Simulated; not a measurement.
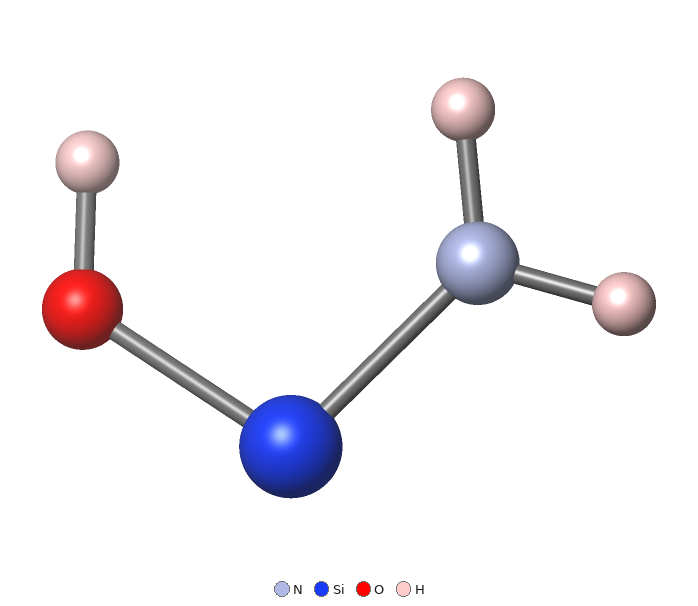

The structure as it stands in the input.

Input file:

```yaml
crystal:
  periodic: [false, false, false]
  atoms:
    - {symbol: N, position_ang: [-0.769979, 0.110339, -0.501302]}
    - {symbol: Si, position_ang: [0.653156, -0.840823, -0.626058]}
    - {symbol: O, position_ang: [1.503926, -0.399139, 0.723949]}
    - {symbol: H, position_ang: [-1.486934, 0.043785, -1.207508]}
    - {symbol: H, position_ang: [-1.019542, 0.772951, 0.219544]}
    - {symbol: H, position_ang: [1.161574, 0.249087, 1.345176]}
basis:
  gaussian: {orbitals: def2-SVP}
hamiltonian: {xc: {name: BLYP}, dispersion: d3bjatm}
md: {timestep: 0.5 fs, n_steps: 50, ensemble: nvt_langevin, temperature: 1500, initial_velocities: maxwell_boltzmann, friction: 0.01, seed: 262}
```

It was started with:

```sh
dft run in.yaml --threads 2 --pin off --events-out ev --progress --plain --max-ram 20480MiB --backend cpu
```

What the program printed (its end):

```
mean field -11457.82570453 eV, -421.0673282484 hartree, gradient 2.3e-5 eV, S^2 0.000000; 1 other end points of the search recorded, 0 dependent functions left out
the calculation of the forces begins
reference -11457.82598444 eV, -421.0673385348 hartree; 16, 16 occupied and 45, 45 virtual orbitals, 685 factors
md step    50: t =    25.00 fs  T =   538.9 K  F+E_penalty+E_count = -11458.02692970 eV  E_kin = 0.417928 eV  (28 SCF iters, 3 dispersion substeps)
Total energy: -11458.02720961 eV, -421.0747334232 hartree
Atom 0 at    -0.781792     0.208176    -0.799968 Å, force     0.578527    -0.731870     0.602318 eV/Å
Atom 1 at     0.678387    -0.983370    -0.571145 Å, force    -1.114197     1.831174     0.542374 eV/Å
Atom 2 at     1.474208    -0.308305     0.838634 Å, force    -0.818431    -2.577861    -0.990309 eV/Å
Atom 3 at    -1.307585     0.306407    -1.694716 Å, force     0.330938    -0.374394     0.466829 eV/Å
Atom 4 at    -1.387105     0.597266    -0.022914 Å, force     0.958267    -0.209955    -0.709698 eV/Å
Atom 5 at     1.641985     0.616118     0.801782 Å, force     0.064896     2.062906     0.088486 eV/Å
Dipole moment:    -0.275860     0.366884    -0.107516 e Å
```

The calculation finished and met its thresholds.

Timing: the run behind this (6 atoms in its input) took 38 s of wall time on 2 threads of AMD EPYC 7R13. The host was shared, so the time is rough. The program was a development build.
